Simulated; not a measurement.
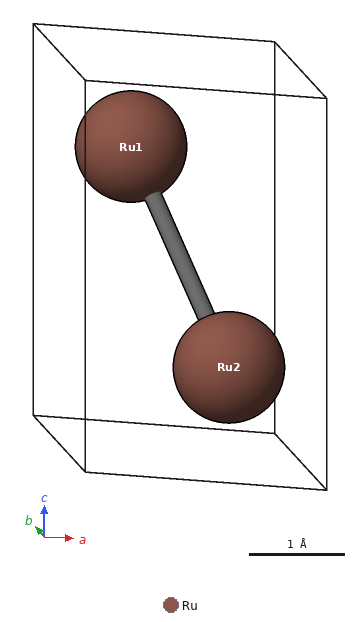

Figure 1. The structure as given in the input (ball-and-stick view of the cell of the calculation, seen slightly off an axis; atoms are numbered from 1 in the order of the input). An atom can appear more than once, as a periodic image.

Single-point calculation, with input and output: Ru

- system: Ru (2 atoms in the cell)
- method: DFT, r2SCAN, plane waves, PAW, no spin polarisation

Figures and captions count atoms from 1; the log counts them from 0 in places.

The input:
```yaml
crystal:
  lattice:
    - [2.699999027064, 2.886752624992e-11, 0.0]
    - [-1.349999513557, 2.338267747617, 0.0]
    - [0.0, 0.0, 4.2767984589]
  atoms:
    - { symbol: Ru, position: [0.3333333333333, 0.6666666666667, 0.75] }
    - { symbol: Ru, position: [0.6666666666667, 0.3333333333333, 0.25] }
basis:
  ecutwfc: "550 eV"
  ecutrho_ratio: 4
kpoints:
  mp_grid: { grid: [5, 5, 3] }
hamiltonian:
  xc: r2scan
scf:
  occupations: { method: gaussian, width: 0.05 }
  convergence: { dr2_threshold: 1.0e-06 }
output:
  forces: true
  stress: true
  write_density: true
  write_potential: true
  elf: true
  volumetric_format: npy
```

Run as:
```bash
dft run input.yaml --threads 4 --pin off --max-ram 9216MiB --backend cpu --events-out ev --progress --plain --runs-dir out
```

Output:
```
Warning: scf.convergence.dr2_threshold = 1e-6 eV is looser than this run's default, which is 1e-7 eV or tighter. The error in the forces grows as the threshold's square root, so leave the key out unless less accurate forces are enough
Warning: output.stress: scf.convergence.dr2_threshold = 1e-6 eV is looser than the 2e-10 eV advised for a printed stress (1e-10 eV for each atom of the cell: 2). What an SCF threshold leaves in a stress goes as its square root, and in the free energy as the threshold itself, and one threshold admits the most on a small cell: of the crystals measured, under no hybrid functional and no lock of the moments, on runs that ended without the residual-converged pass, on stresses that held no estimate of that error, the worst erred by over 100 MPa in a component at 1e-7 eV an atom and by under 5 at 1e-10. Set scf.convergence.dr2_threshold to 2e-10 eV or tighter. The threshold is an SCF's pass mark: one that does not reach it within its budget of iterations ends unconverged, or closes short of it on a stop that the run arms, and scf.convergence.dr2_threshold's page says what that costs each kind of run
Engine: dft, aarch64-unknown-linux-gnu
Pseudopotentials: kind: paw
Pseudopotential: Ru, paw, valence charge 16, recommended cutoff 500 eV (meta_gga), Ru.paw
Functional definition: r2SCAN
  parameter k0 = 0.174
  parameter k1 = 0.065
  parameter a1 = 4.9479
  exchange = r2scan_x(k0 = k0, k1 = k1, a1 = a1)
  correlation = r2scan_c
Crystal: 2 atoms, lattice volume = 27.001 Å³
Basis set: ecut = 550 eV, 773 PW (Γ), exchange–correlation on 96×96×144 points (64 copies of the dense FFT grid, shifted against one another)
Bands: 20, of which v1, the nominal top of the filled ones, is band 16 counted from 1 (15 counted from 0)
Symmetry: 24 space group operations
Space group: P63/mmc (ITA 194), of the structure as read, at distance tolerance 3.0e-5 Å
k-points: 10 of 75
Non-local potential: Ru, projectors of the file, l = 0: 3, l = 1: 2, l = 2: 2, l = 3: 1
PAW form: soft (Blöchl's): semilocal exchange-correlation on the pseudo side does not see the compensation charge
PAW frozen core: Ru, regenerated for the run's functional (the file was generated under x = pbe(κ = 0.804, μ = 0.2195149727645171), c = pbe(β = 0.06672455060314922))
PAW one-centre angular grid: Ru, 590 points (default); XC on 160 Gauss nodes
Initial density: superposition of atomic densities (neutral atoms: chi_scale 0, normalization atom), corrected by the library's trained network
Initial wavefunctions: pseudopotential atomic-orbital guess
Functional: x = r2scan, c = r2scan; τ floored in thin density (d = 2e-4 eV/Å³)
SCF iter   1: F=—  HF=-11781.400506 eV  |F-HF|=—  |Δ(HF+E_count)|=         —  Δρ=1.32e-2  dr2=1.33e-2  dr2_τ=1.22e-2  ethr=1.77e-3  ⟨swp⟩=5.2  Hψ=838  notcnv=0
preconditioner: auto → none  [insulator: Δε(μ)=0.144 eV  Ē_g=6.176 eV  σ=0.050 eV  W_gap=0.58  n_scr=8 (ndim 8)  ℏωp=28.6 eV  f_vac=0.000  D(μ)=3.53/eV (n_scr^D=42)  ε∞_Penn≈22.4]
SCF iter   2: F=—  HF=-11781.428693 eV  |F-HF|=—  |Δ(HF+E_count)|=   2.82e-2  Δρ=7.02e-3  dr2=3.45e-3  dr2_τ=3.25e-4  ethr=4.15e-5  ⟨swp⟩=2.0  Hψ=469  notcnv=0  defer=3
SCF iter   3: F=—  HF=-11781.431535 eV  |F-HF|=—  |Δ(HF+E_count)|=   2.84e-3  Δρ=8.72e-4  dr2=1.51e-4  dr2_τ=3.95e-5  ethr=1.08e-5  ⟨swp⟩=2.0  Hψ=311  notcnv=0  defer=3
SCF iter   4: F=—  HF=-11781.431543 eV  |F-HF|=—  |Δ(HF+E_count)|=   8.10e-6  Δρ=2.29e-4  dr2=8.93e-6  dr2_τ=1.57e-6  ethr=4.73e-7  ⟨swp⟩=2.0  Hψ=330  notcnv=0  defer=3
SCF iter   5: F=—  HF=-11781.431554 eV  |F-HF|=—  |Δ(HF+E_count)|=   1.11e-5  Δρ=1.11e-4  dr2=1.39e-6  dr2_τ=9.09e-8  ethr=2.79e-8  ⟨swp⟩=2.0  Hψ=287  notcnv=0  defer=3
SCF iter   6: F=-11781.431560 eV  HF=-11781.431560 eV  |F-HF|=3.65e-8  |Δ(HF+E_count)|=   5.71e-6  Δρ=1.06e-5  dr2=1.64e-8  dr2_τ=2.00e-9  ethr=3.12e-9  ⟨swp⟩=11.2  Hψ=1550  notcnv=0
SCF 1 converged in 6 iterations: F = -11781.431560 eV  dr2 = 1.64e-8
  Residual-converged pass: ⟨swp⟩=1.0  Hψ=240  notcnv=0  max |occ|·‖R‖ = 6.9e-9 eV (tolerance 1.0e-8 eV)  dr2=1.64e-8  dr2_τ=2.00e-9  dr2_onsite=2.00e-10  max |Δocc| = 8.5e-14
  greatest PAW one-centre occupation: 0.996 electrons in one spin orbital (limit 2), on the Ru atom at site 1 (counted from 0), in its partial waves of l = 1
SCF converged after 6 iterations
Free energy (F): -11781.431560 eV
Harris-Foulkes:  -11781.431560 eV  (|F-HF|=3.65e-8)
Internal energy: -11781.427144 eV  (E = F + TS)
E sigma→0 (E₀):  -11781.429352 eV
Entropy (-TS):   -0.004416 eV (-2.208 meV/atom)
Fermi energy:    23.654231 eV
--- Per-component energies (eV) ---
  E_band       = -130.982290
  E_kinetic    = 1030.124304
  E_local      = -2506.099933  (includes V_loc(G=0)·N_el)
  E_nonlocal   = 686.526633
  E_hartree    = 806.282782
  E_xc         = -368.754839
  E_vxc        = -534.230851  (∫ρ·V_xc dr)
  E_paw        = -6958.226368  (= ΣΔE_a)
  E_vpaw       = -457.475042  (= ΣTr[D̂ρ^β])
  E_aug_tail   = 0.000036  (compensation charges beyond the density's cutoff)
  E_vtau       = 37.604121  (kinetic-family band-sum trace: ∫τ·v_τ [+ j·A + Jᵃ·Aᵃ] dr)
  E_ewald      = -4470.657848
  E_core_change = -0.621911  (= ΣΔE_core)
  E_smearing   = -0.004416  (= −TS)
  E_closure    = 0.000000  (closes the sum)
  Σ components = -11781.431560   (vs F -11781.431560, Δ=0.00e0)
--- Forces (eV/Å), atoms counted from 1 ---
  atom   1  Ru     0.00000000    -0.00000000     0.00000000
  atom   2  Ru     0.00000000     0.00000000    -0.00000000
  max |Σ_I F_I| component: 5.78e-18 eV/Å
--- Stress (GPa, compression-positive) ---
       -2.645793       0.000000       0.000000
        0.000000      -2.645793       0.000000
        0.000000       0.000000       1.346380
  P = ⅓ Tr σ = -1.3151 GPa (-13.151 kbar)
--- Band table (eV; the first three rows and the last of 10) ---
  k-point 0: bands = ["-51.6829", "-51.4540", "-21.4330", "-20.4234", "-20.4234", "-20.2385", "-20.2385", "-20.1803", "15.2251", "17.0802", "20.8845", "20.8845", "21.0775", "21.5916", "21.5916", "22.1497", "22.1497", "24.8651", "24.8651", "24.9404"]
  k-point 1: bands = ["-51.6264", "-51.5120", "-21.1313", "-20.5056", "-20.3775", "-20.3775", "-20.2851", "-20.2851", "16.3925", "17.3882", "20.5966", "20.5966", "20.6180", "21.0296", "21.0296", "22.0860", "23.3807", "23.3807", "24.7086", "24.7086"]
  k-point 2: bands = ["-51.6231", "-51.4323", "-21.2915", "-20.7084", "-20.5276", "-20.5157", "-20.2801", "-20.2492", "16.6014", "17.9158", "19.7956", "20.3164", "21.1051", "21.4241", "22.0920", "22.2260", "22.3748", "22.6961", "25.2634", "30.0299"]
  k-point 9: bands = ["-51.4519", "-51.4286", "-21.2530", "-21.1641", "-20.8537", "-20.6818", "-20.5092", "-20.4078", "17.6891", "18.6383", "18.8396", "19.7844", "20.1072", "21.8274", "22.5675", "23.3871", "24.7772", "25.3791", "29.7892", "30.6298"]
```

File rho_z.tsv:
```
# z_ang	rho[e/angstrom^3]
# format = dft-planar-average/11
# lattice	2.699999027	0.000000000	0.000000000
# lattice	-1.349999514	2.338267748	0.000000000
# lattice	0.000000000	0.000000000	4.276798459
# sites	2
# site	44	-0.000000000	1.558845165	3.207598844
# site	44	1.349999514	0.779422583	1.069199615
0.000000	3.673544e-1
0.118800	3.895614e-1
0.237600	4.695698e-1
0.356400	6.376290e-1
0.475200	9.092799e-1
0.594000	1.261635e0
0.712800	1.631925e0
0.831600	1.942242e0
0.950400	2.138724e0
1.069200	2.204217e0
1.188000	2.138724e0
1.306800	1.942242e0
1.425599	1.631925e0
1.544399	1.261635e0
1.663199	9.092799e-1
1.781999	6.376290e-1
1.900799	4.695698e-1
2.019599	3.895614e-1
2.138399	3.673544e-1
2.257199	3.895614e-1
2.375999	4.695698e-1
2.494799	6.376290e-1
2.613599	9.092799e-1
2.732399	1.261635e0
2.851199	1.631925e0
2.969999	1.942242e0
3.088799	2.138724e0
3.207599	2.204217e0
3.326399	2.138724e0
3.445199	1.942242e0
3.563999	1.631925e0
3.682799	1.261635e0
3.801599	9.092799e-1
3.920399	6.376290e-1
4.039199	4.695698e-1
4.157999	3.895614e-1
```

File v_z.tsv:
```
# z_ang	v_es[eV]	v_tot[eV]
# format = dft-planar-average/11
# xc	r2scan
# density_cutoff_ev	2200
# datasets	Ru=:simpson_from_first_knot:soft:shift=0
# lattice	2.699999027	0.000000000	0.000000000
# lattice	-1.349999514	2.338267748	0.000000000
# lattice	0.000000000	0.000000000	4.276798459
# sites	2
# site	44	-0.000000000	1.558845165	3.207598844
# site	44	1.349999514	0.779422583	1.069199615
0.000000	2.167185e1	9.672989e0
0.118800	2.115608e1	9.021907e0
0.237600	1.936624e1	6.614446e0
0.356400	1.613255e1	2.491065e0
0.475200	1.177186e1	-2.957418e0
0.594000	6.908369e0	-9.017754e0
0.712800	2.234111e0	-1.463980e1
0.831600	-1.636624e0	-1.915417e1
0.950400	-4.199675e0	-2.204192e1
1.069200	-5.098986e0	-2.305369e1
1.188000	-4.199675e0	-2.204192e1
1.306800	-1.636624e0	-1.915417e1
1.425599	2.234111e0	-1.463980e1
1.544399	6.908369e0	-9.017754e0
1.663199	1.177186e1	-2.957418e0
1.781999	1.613255e1	2.491065e0
1.900799	1.936624e1	6.614446e0
2.019599	2.115608e1	9.021907e0
2.138399	2.167185e1	9.672989e0
2.257199	2.115608e1	9.021907e0
2.375999	1.936624e1	6.614446e0
2.494799	1.613255e1	2.491065e0
2.613599	1.177186e1	-2.957418e0
2.732399	6.908369e0	-9.017754e0
2.851199	2.234111e0	-1.463980e1
2.969999	-1.636624e0	-1.915417e1
3.088799	-4.199675e0	-2.204192e1
3.207599	-5.098986e0	-2.305369e1
3.326399	-4.199675e0	-2.204192e1
3.445199	-1.636624e0	-1.915417e1
3.563999	2.234111e0	-1.463980e1
3.682799	6.908369e0	-9.017754e0
3.801599	1.177186e1	-2.957418e0
3.920399	1.613255e1	2.491065e0
4.039199	1.936624e1	6.614446e0
4.157999	2.115608e1	9.021907e0
```

Summary:

```csv
quantity,value
outcome,converged
space group (tolerance 0.01 Å),P6₃/mmc (194)
electrons treated,32
free energy,−11781.4316 eV
Fermi energy,23.654 eV
pressure,−1.32 GPa
largest force (length of the vector),under 0.001 eV/Å
hardware,"4 threads of Arm Neoverse V1, 112 GiB of memory available, shared host"
wall time,0.77 s (CPU time 2.2 s)
peak memory,0.35 GiB
```

Notes:

Settings chosen away from the usual ones: scf.convergence.dr2_threshold = 1e-06, kpoints.mp_grid.grid = [5, 5, 3], basis.ecutwfc = "550 eV". These settings are looser than, or depart from, a standard set-up, so the numbers are not reference values for this system. Warnings of the run: the SCF threshold is loose for the printed forces; the SCF threshold is looser than advised for the printed stress.
